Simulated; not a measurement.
**Run report: CH₅BO₂SSi, geometry relaxation (part 1 of 2)**

CH₅BO₂SSi, computed with UHF/6-31G*.

It belongs to a series of runs on one base structure; here: end point B relaxed. Figures and captions count atoms from 1; the log counts them from 0 in places.

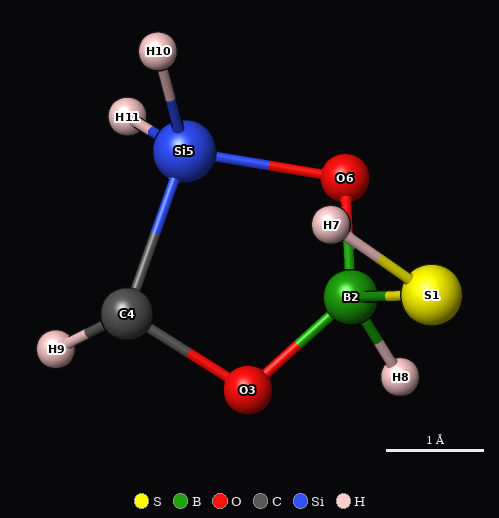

Figure 1. The structure as given in the input (ball-and-stick view, seen at a tilt; atoms are numbered from 1 in the order of the input).

Input
```yaml
crystal:
  periodic: [false, false, false]
  atoms:
    - { symbol: S, position_ang: [-1.1147, 0.321, -2.4671] }
    - { symbol: B, position_ang: [-1.0892, -0.4867, -0.7987] }
    - { symbol: O, position_ang: [-0.0415, -1.4561, -0.567] }
    - { symbol: C, position_ang: [0.9629, -0.7486, 0.2652] }
    - { symbol: Si, position_ang: [-0.1346, 0.497, 1.1473] }
    - { symbol: O, position_ang: [-1.616, 0.2371, 0.3664] }
    - { symbol: H, position_ang: [-0.0606, 1.2179, -2.1567] }
    - { symbol: H, position_ang: [-1.66457, -1.50239, -0.87761] }
    - { symbol: H, position_ang: [1.3581, -1.4398, 1.0378] }
    - { symbol: H, position_ang: [0.3486, 1.8701, 0.9283] }
    - { symbol: H, position_ang: [-0.2627, 0.1824, 2.6158] }
magnetization:
  spin_polarized: true
basis:
  gaussian: { orbitals: "6-31G*" }
hamiltonian:
  xc: hf
relax:
  f_tol: 0.02
  max_steps: 50
```

Launch command:
```bash
dft run input.yaml --threads 2 --pin off --max-ram 3072MiB --backend cpu --events-out ev --progress --plain --runs-dir out
```

Log
```
The last accepted step is kept in [file] (removed where the run ends without a failure and the disk answers)
Engine: dft, x86_64-unknown-linux-gnu
Functional definition: HF
  exchange = exact_x
  correlation = 0
1129 factors; integrals over basis functions are off by at most 6.0e-4 eV
mean field evaluation 1: about -24524.7850 eV, gradient 3.3e1 eV
mean field evaluation 2: about -24524.9009 eV, gradient 3.3e1 eV
mean field evaluation 4: about -24530.6450 eV, gradient 4.6e0 eV
mean field evaluation 8: about -24530.8236 eV, gradient 6.3e-1 eV
mean field evaluation 16: about -24531.0852 eV, gradient 1.7e0 eV
mean field evaluation 32: about -24525.7897 eV, gradient 3.0e1 eV
mean field evaluation 64: about -24531.4832 eV, gradient 2.1e0 eV
mean field evaluation 96: about -24531.7130 eV, gradient 5.3e-1 eV
mean field evaluation 128: about -24529.1587 eV, gradient 8.6e0 eV
mean field evaluation 160: about -24531.0088 eV, gradient 2.2e0 eV
mean field evaluation 192: about -24531.6731 eV, gradient 7.7e-1 eV
mean field evaluation 224: about -24530.8340 eV, gradient 9.0e-2 eV
mean field -24531.75570352 eV, -901.5253938832 hartree, gradient 1.4e-5 eV, S^2 0.811593; 4 other end points of the search recorded, 0 dependent functions left out
the calculation of the forces begins
reference -24531.75570352 eV, -901.5253938832 hartree; 31, 31 occupied and 77, 77 virtual orbitals, 1129 factors
relax step   1: F+E_penalty+E_count = -24531.75570352 eV  Δ(F+E_penalty+E_count) = +0.000e0 eV  max|allowed force component| = 4.462e0 eV/Å  Δτ_max = 0.0000 Å  (409 SCF iters, accepted)
these checks for a lower state are left out or cut short: starts, cluster_reference, orbital_swaps, neighbouring_geometries, increment
1129 factors; integrals over basis functions are off by at most 5.5e-4 eV
mean field evaluation 256: about -24532.7749 eV, gradient 3.2e-5 eV
mean field -24533.73518061 eV, -901.5981383243 hartree, gradient 4.3e-5 eV, S^2 0.714922; 1 other end points of the search recorded, 0 dependent functions left out
[... from here on the field's lines of each further geometry are left out, up to the last ...]
relax step   2: F+E_penalty+E_count = -24533.73518061 eV  Δ(F+E_penalty+E_count) = -1.979e0 eV  max|allowed force component| = 5.105e0 eV/Å  Δτ_max = 0.1948 Å  (192 SCF iters, accepted)
relax step   3: F+E_penalty+E_count = -24534.56190485 eV  Δ(F+E_penalty+E_count) = -8.267e-1 eV  max|allowed force component| = 5.662e0 eV/Å  Δτ_max = 0.1972 Å  (144 SCF iters, accepted)
relax step   4: F+E_penalty+E_count = -24535.81365555 eV  Δ(F+E_penalty+E_count) = -1.252e0 eV  max|allowed force component| = 5.014e0 eV/Å  Δτ_max = 0.1992 Å  (106 SCF iters, accepted)
relax step   5: F+E_penalty+E_count = -24534.77728197 eV  Δ(F+E_penalty+E_count) = +1.036e0 eV  max|allowed force component| = 1.833e1 eV/Å  Δτ_max = 0.1947 Å  (58 SCF iters, rejected (line search))
relax step   6: F+E_penalty+E_count = -24536.22413506 eV  Δ(F+E_penalty+E_count) = -4.105e-1 eV  max|allowed force component| = 1.939e0 eV/Å  Δτ_max = 0.0948 Å  (72 SCF iters, accepted)
relax step   7: F+E_penalty+E_count = -24536.27471929 eV  Δ(F+E_penalty+E_count) = -5.058e-2 eV  max|allowed force component| = 5.620e-1 eV/Å  Δτ_max = 0.1000 Å  (57 SCF iters, accepted)
relax step   8: F+E_penalty+E_count = -24536.31745367 eV  Δ(F+E_penalty+E_count) = -4.273e-2 eV  max|allowed force component| = 3.271e-1 eV/Å  Δτ_max = 0.0686 Å  (57 SCF iters, accepted)
relax step   9: F+E_penalty+E_count = -24536.33149880 eV  Δ(F+E_penalty+E_count) = -1.405e-2 eV  max|allowed force component| = 3.542e-1 eV/Å  Δτ_max = 0.0553 Å  (59 SCF iters, accepted)
relax step  10: F+E_penalty+E_count = -24536.41094974 eV  Δ(F+E_penalty+E_count) = -7.945e-2 eV  max|allowed force component| = 5.867e-1 eV/Å  Δτ_max = 0.1958 Å  (55 SCF iters, accepted)
relax step  11: F+E_penalty+E_count = -24536.51062721 eV  Δ(F+E_penalty+E_count) = -9.968e-2 eV  max|allowed force component| = 6.222e-1 eV/Å  Δτ_max = 0.1913 Å  (55 SCF iters, accepted)
relax step  12: F+E_penalty+E_count = -24536.59702098 eV  Δ(F+E_penalty+E_count) = -8.639e-2 eV  max|allowed force component| = 9.056e-1 eV/Å  Δτ_max = 0.1945 Å  (51 SCF iters, accepted)
relax step  13: F+E_penalty+E_count = -24536.71777337 eV  Δ(F+E_penalty+E_count) = -1.208e-1 eV  max|allowed force component| = 5.529e-1 eV/Å  Δτ_max = 0.2000 Å  (51 SCF iters, accepted)
relax step  14: F+E_penalty+E_count = -24536.75533628 eV  Δ(F+E_penalty+E_count) = -3.756e-2 eV  max|allowed force component| = 3.652e-1 eV/Å  Δτ_max = 0.0963 Å  (53 SCF iters, accepted)
relax step  15: F+E_penalty+E_count = -24536.79820007 eV  Δ(F+E_penalty+E_count) = -4.286e-2 eV  max|allowed force component| = 2.160e-1 eV/Å  Δτ_max = 0.1996 Å  (51 SCF iters, accepted)
relax step  16: F+E_penalty+E_count = -24536.81070762 eV  Δ(F+E_penalty+E_count) = -1.251e-2 eV  max|allowed force component| = 2.971e-1 eV/Å  Δτ_max = 0.1999 Å  (52 SCF iters, accepted)
relax step  17: F+E_penalty+E_count = -24536.81303523 eV  Δ(F+E_penalty+E_count) = -2.328e-3 eV  max|allowed force component| = 3.623e-1 eV/Å  Δτ_max = 0.0970 Å  (53 SCF iters, accepted)
relax step  18: F+E_penalty+E_count = -24536.82094998 eV  Δ(F+E_penalty+E_count) = -7.915e-3 eV  max|allowed force component| = 9.289e-2 eV/Å  Δτ_max = 0.0310 Å  (53 SCF iters, accepted)
relax step  19: F+E_penalty+E_count = -24536.82163651 eV  Δ(F+E_penalty+E_count) = -6.865e-4 eV  max|allowed force component| = 5.364e-2 eV/Å  Δτ_max = 0.0587 Å  (51 SCF iters, accepted)
relax step  20: F+E_penalty+E_count = -24536.82114804 eV  Δ(F+E_penalty+E_count) = +4.885e-4 eV  max|allowed force component| = 9.239e-2 eV/Å  Δτ_max = 0.0731 Å  (52 SCF iters, rejected (line search))
relax step  21: F+E_penalty+E_count = -24536.82211214 eV  Δ(F+E_penalty+E_count) = -4.756e-4 eV  max|allowed force component| = 2.135e-2 eV/Å  Δτ_max = 0.0356 Å  (52 SCF iters, accepted)
relax step  22: F+E_penalty+E_count = -24536.82199458 eV  Δ(F+E_penalty+E_count) = +1.176e-4 eV  max|allowed force component| = 4.771e-2 eV/Å  Δτ_max = 0.0154 Å  (46 SCF iters, rejected (line search))
the calculation of the forces begins
reference -24536.82221217 eV, -901.7115846418 hartree; 31, 31 occupied and 77, 77 virtual orbitals, 1129 factors
relax step  23: F+E_penalty+E_count = -24536.82221217 eV  Δ(F+E_penalty+E_count) = -1.000e-4 eV  max|allowed force component| = 1.310e-2 eV/Å  Δτ_max = 0.0075 Å  (48 SCF iters, accepted)
1129 factors; integrals over basis functions are off by at most 6.4e-4 eV
mean field evaluation 448: about -24536.8222 eV, gradient 3.9e-6 eV
mean field evaluation 480: about -24536.6727 eV, gradient 3.7e-1 eV
```

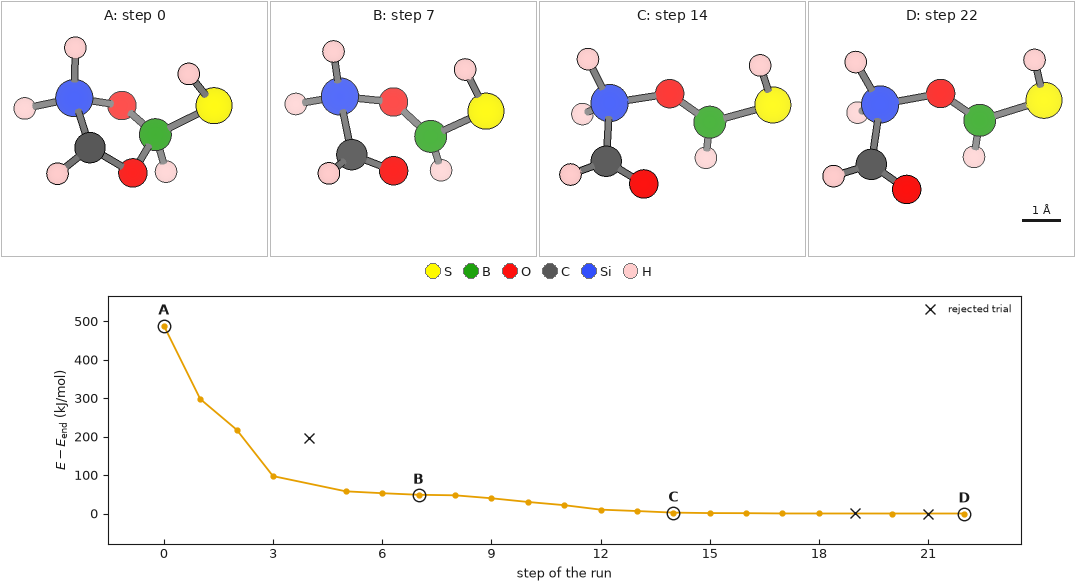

Figure 2. Frames of the relaxation (ball-and-stick view, seen at a tilt) above the curves, on which the letters mark them (the first geometry is step 0 here and step 1 in the log).

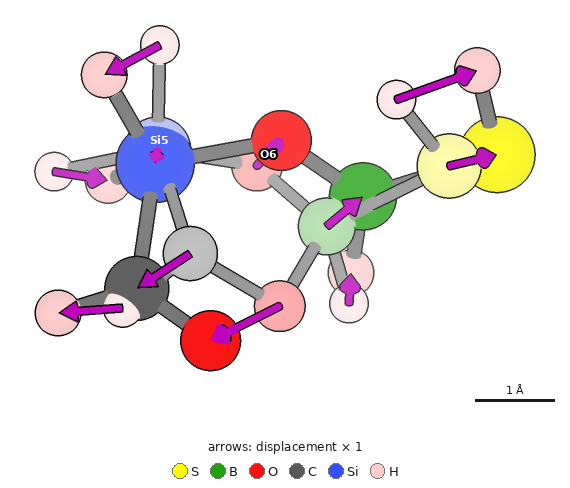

Figure 3. Start (faint) and end (solid) with the displacements as pink arrows, at true length (ball-and-stick view, seen at a tilt). The two geometries are laid on each other by the best rigid fit. The atom that moves furthest after the best rigid fit is H7 (1.32 Å). By element the largest moves are H 1.32 Å, O 1.32 Å, S 0.84 Å, C 0.82 Å, B 0.64 Å, Si 0.21 Å. Distances before and after: B2–O3 1.446 → 3.302 Å, O3–C4 1.484 → 1.195 Å, B2–O6 1.469 → 1.351 Å, S1–H7 1.418 → 1.328 Å. Bonds break: B2–O3 (1.45 → 3.30 Å). Among the angles that change: B2–O6–Si5 97.3° → 133.2°, O3–C4–Si5 100.6° → 120.5°, O6–B2–H8 107.7° → 122.2°. Over 22 geometry steps the energy falls by 488.8 kJ/mol. The largest force component goes from 4.5 to 0.013 eV/Å. The line search rejected the trial steps at points 4, 19, 21 (counted from 0) and went back. (Atoms are counted from 1 in the order of the input.)

```
mean field -24536.82221217 eV, -901.7115846418 hartree, gradient 1.3e-5 eV, S^2 0.000000; 1 other end points of the search recorded, 0 dependent functions left out
the calculation of the forces begins
reference -24536.82221217 eV, -901.7115846418 hartree; 31, 31 occupied and 77, 77 virtual orbitals, 1129 factors
Total energy: -24536.82221217 eV, -901.7115846418 hartree
Atom 0 at    -1.920107     0.374397    -2.809553 Å, force     0.007581     0.009762    -0.004488 eV/Å
Atom 1 at    -1.498891    -0.156564    -1.124062 Å, force    -0.009053     0.002959     0.012801 eV/Å
Atom 2 at     1.166435    -1.804887    -0.084892 Å, force     0.006521     0.001404     0.003381 eV/Å
Atom 3 at     1.183621    -1.152204     0.915413 Å, force    -0.012520     0.000144     0.001680 eV/Å
Atom 4 at     0.000776     0.347941     1.122282 Å, force     0.013104     0.000596    -0.002035 eV/Å
Atom 5 at    -0.720899     0.608961    -0.327963 Å, force    -0.004293    -0.011163    -0.002050 eV/Å
Atom 6 at    -1.230012     1.508920    -2.834413 Å, force    -0.007035    -0.007616    -0.002734 eV/Å
Atom 7 at    -1.972935    -1.179749    -0.749881 Å, force     0.005341     0.002992    -0.006247 eV/Å
Atom 8 at     1.880506    -1.424579     1.721448 Å, force     0.000822     0.000444    -0.002075 eV/Å
Atom 9 at     0.775473     1.538847     1.490424 Å, force     0.001226     0.001188     0.000895 eV/Å
Atom 10 at    -0.978237     0.030826     2.174888 Å, force    -0.001694    -0.000709     0.000872 eV/Å
Dipole moment:     0.192946     0.333019     0.744664 e Å
```

Trajectory as extended XYZ (Å, eV, eV/Å), 20 of the 23 frames kept, from step=1 to step=23
```
11
Properties=species:S:1:pos:R:3:forces:R:3 step=1 energy=-24531.75570
S    -1.1147    0.3210   -2.4671    1.6023   1.5254  -0.0892
B    -1.0892   -0.4867   -0.7987   -2.0476   0.4125   0.3690
O    -0.0415   -1.4561   -0.5670    4.4622   2.8855   0.6539
C     0.9629   -0.7486    0.2652   -3.2934  -3.3396   1.5795
Si   -0.1346    0.4970    1.1473   -2.0437   1.9751   0.8506
O    -1.6160    0.2371    0.3664    4.1456  -0.3975  -0.4699
H    -0.0606    1.2179   -2.1567   -1.4804  -1.2194  -0.5691
H    -1.6646   -1.5024   -0.8776   -2.4899  -2.0158  -0.2770
H     1.3581   -1.4398    1.0378    0.7232   0.1731  -1.5048
H     0.3486    1.8701    0.9283    0.0724  -0.0227   0.2165
H    -0.2627    0.1824    2.6158    0.3495   0.0234  -0.7595
11
Properties=species:S:1:pos:R:3:forces:R:3 step=2 energy=-24533.73518
S    -1.1166    0.3421   -2.4883    0.7864   0.6967  -0.2285
B    -1.1460   -0.5302   -0.8331   -3.0810  -0.9164  -0.1807
O     0.0681   -1.3498   -0.6691    5.1053   2.3619   4.1567
C     0.8649   -0.7856    0.4294   -1.9479  -3.4978  -1.9089
Si   -0.1575    0.5927    1.2046   -1.8988  -0.0092  -0.2572
O    -1.5387    0.2487    0.3340    2.8027   0.1001   0.2329
H    -0.0955    1.1924   -2.1850   -0.6638  -0.4078  -0.2942
H    -1.7431   -1.5953   -0.8835   -1.1207   0.3798  -0.3209
H     1.4311   -1.5617    0.9978   -0.2197   0.8877  -1.3329
H     0.3689    1.9346    0.9629    0.1929   0.0551   0.1735
H    -0.2500    0.2041    2.6240    0.0445   0.3500  -0.0396
11
Properties=species:S:1:pos:R:3:forces:R:3 step=3 energy=-24534.56190
S    -1.0868    0.3334   -2.5097   -0.5419  -0.3961  -0.5705
B    -1.2340   -0.6053   -0.8624   -1.0117   0.1285  -0.0192
O     0.2090   -1.2579   -0.6874    2.5665   1.4048   5.6615
C     0.8229   -0.8196    0.5570   -0.6247  -3.6746  -4.4070
Si   -0.1866    0.6272    1.2525   -1.0065  -0.7922  -0.7832
O    -1.4625    0.2627    0.2901    1.0275  -0.1989   0.2356
H    -0.1294    1.1848   -2.2019    0.2236   0.2729   0.2430
H    -1.9319   -1.6347   -0.9247    0.4932   1.0720  -0.0426
H     1.5639   -1.6097    0.9076   -1.0084   1.7964  -0.7786
H     0.4102    1.9386    1.0132    0.1273   0.0640   0.0991
H    -0.2892    0.2724    2.6595   -0.2451   0.3234   0.3620
11
Properties=species:S:1:pos:R:3:forces:R:3 step=4 energy=-24535.81366
S    -0.9843    0.1730   -2.5686   -0.3716   0.2940   0.1042
B    -1.2937   -0.5269   -0.8222   -0.2488  -1.7043  -2.4645
O     0.2655   -1.2677   -0.5599    2.3791   0.9510   5.0144
C     0.8501   -0.8927    0.5297   -2.0206  -2.1998  -4.4879
Si   -0.1730    0.5650    1.2443   -0.3626   0.1355   0.2204
O    -1.4162    0.3235    0.2427    0.1852   0.8749   1.2885
H    -0.2837    1.2346   -2.1877    0.0650   0.1632  -0.1300
H    -2.0025   -1.5226   -0.9249    0.4031   0.6606   0.3696
H     1.6898   -1.5329    0.8296   -0.1962   0.7597  -0.1534
H     0.4680    1.8669    1.0603    0.2342  -0.0287   0.0792
H    -0.4343    0.2717    2.6505   -0.0668   0.0940   0.1596
```

The run behind this (11 atoms in its input) took 54 s of wall time on 2 threads of Intel Xeon 6975P-C (Granite Rapids), with a peak memory of 0.45 GiB. The host was shared, so the time is rough. The program was a development build.
